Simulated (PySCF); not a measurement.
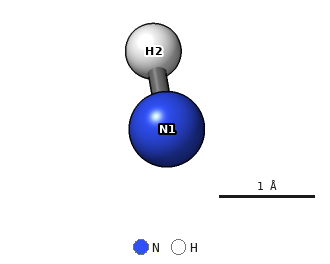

**Figure 1.** The starting structure (ball-and-stick view, seen at an oblique angle; atoms are numbered from 1 in the order of the input). Bond lengths as drawn: H–N 1.02 Å.

**Geometry relaxation of NH**

- system: NH, multiplicity 3
- method: PBE0-D3(BJ)/def2-SVP geometry optimisation, gas phase (PySCF 2.14.0)

## The input
```
{"job": {"xc": "PBE0", "basis": "def2-SVP", "d3": "d3bj", "grid": 1, "kind": "geom"}, "charge": 0, "multiplicity": 3}
N     -0.660876     0.267611    -0.178709
H     -1.342331    -0.241424     0.390770
```

The first line tells a small driver script what to run in PySCF; the rest is the geometry in Å.

Launch command:
```bash
OMP_NUM_THREADS=1 python <driver script> task.json out
```

## What the program printed
```
step   0  E = -55.11116705  max force = 0.012110
step   1  E = -55.11155335  max force = 0.000970
step   2  E = -55.11155596  max force = 0.000084
optimisation converged
```

## Trajectory as extended XYZ (Å, eV, eV/Å), 3 frames, from step=0 to step=2
```
2
Properties=species:S:1:pos:R:3:forces:R:3 step=0 energy=-1499.65124
N    -0.6609    0.2676   -0.1787    0.6227   0.4669  -0.5211
H    -1.3423   -0.2414    0.3908   -0.6227  -0.4669   0.5211
2
Properties=species:S:1:pos:R:3:forces:R:3 step=1 energy=-1499.66175
N    -0.6530    0.2745   -0.1857   -0.0499  -0.0360   0.0413
H    -1.3502   -0.2483    0.3977    0.0499   0.0360  -0.0413
2
Properties=species:S:1:pos:R:3:forces:R:3 step=2 energy=-1499.66182
N    -0.6539    0.2745   -0.1852   -0.0043  -0.0018   0.0031
H    -1.3493   -0.2483    0.3972    0.0043   0.0018  -0.0031
```

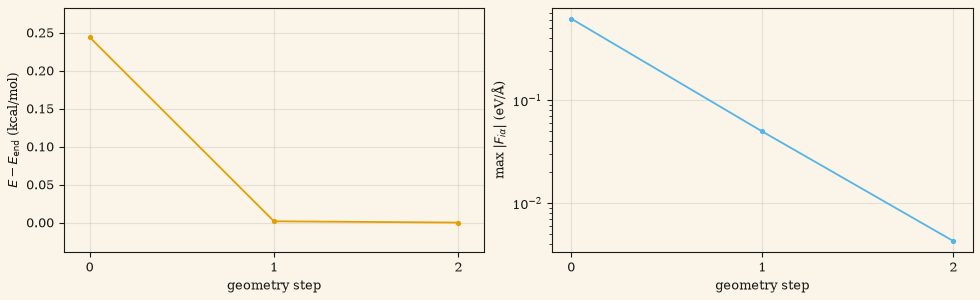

**Figure 2.** Progress of the relaxation, step by step (steps are counted from 0). After 2 geometry steps the energy has fallen by 0.24 kcal/mol. Largest force component: 0.62 eV/Å at the start, 0.0043 eV/Å at the end. The largest moves after the best rigid fit, 0.012 Å, are those of N1 and H2. By element the largest moves are H 0.012 Å, N 0.012 Å. Among the contacts that change: N1–H2 1.024 → 1.047 Å. (Atoms are counted from 1 in the order of the input.)

## Key numbers

| quantity | value |
| --- | --- |
| outcome | converged |
| total energy | −55.111556 hartree |
| ⟨S²⟩ | 2.006 |
| dipole moment | 1.60 D |
| point group | Cinfv |
| hardware | 1 CPU thread, shared host |
| peak memory | 0.38 GiB |

Time and hardware: the PBE0-D3(BJ)/def2-SVP geometry optimisation behind this (2 atoms in its input) took 0.39 s on one thread of Intel Xeon at 2.8 GHz. The machine was shared with other jobs.
